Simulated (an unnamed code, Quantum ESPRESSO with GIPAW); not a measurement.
# From a model of ZnP₂O₆ glass to its ¹⁷O spectrum

Phosphate glass of composition Zn₄P₈O₂₄, as a cell of 36 atoms that classical molecular dynamics quenched from the melt and PBE relaxed. GIPAW shieldings (PBE, Quantum ESPRESSO) of its 24 O atoms became shifts by a line fitted to 7 measured values of crystals (zero: liquid water), with a scatter of 5.0 ppm, and field gradients by the unnamed code gave the quadrupolar shapes. The spectrum is drawn for fast spinning at 9.4 T, each atom's line broadened by 8 ppm. The legend counts the atoms of each kind.

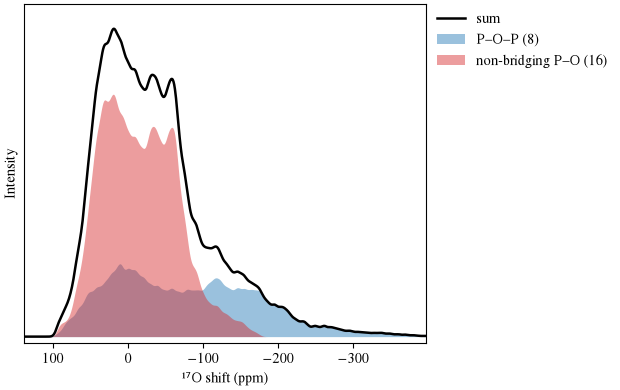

On average the isotropic shift is 108.5 ppm for P–O–P and 76.4 ppm for non-bridging P–O. No two atoms of a glass have quite the same surroundings, which spreads their shifts into a band. Its humps here come from there being just 24 atoms. At 9.4 T the second-order quadrupolar effect moves the lines to the right of these isotropic shifts, by 123 ppm on average, and gives them a tail; both fall with the square of the field. Computed so, ¹⁷O couplings come out about 10 to 20 % above those measured in silica. Real glasses cool far more slowly; the model shows how kinds of atom differ, and its counts of them shouldn't be taken over.

Measured cost of this study's runs, whether or not they are used above (PBE, ZnP2O6, 36 atoms, k-mesh 2×2×2), on shared hosts:

| program | run | cutoff | hardware | wall time |
| --- | --- | --- | --- | --- |
| unnamed code | cell relaxation | 420 eV | 4 threads of Arm Neoverse V1 | 15 min |
| unnamed code | SCF and fields at the nuclei | 420 eV | 4 threads of Arm Neoverse V1 | 23 s |

Each time is that of one step. Some steps read the files of earlier runs, which need not all be listed here.

[This study's Quantum ESPRESSO runs used a patched development version (8.0dev).]
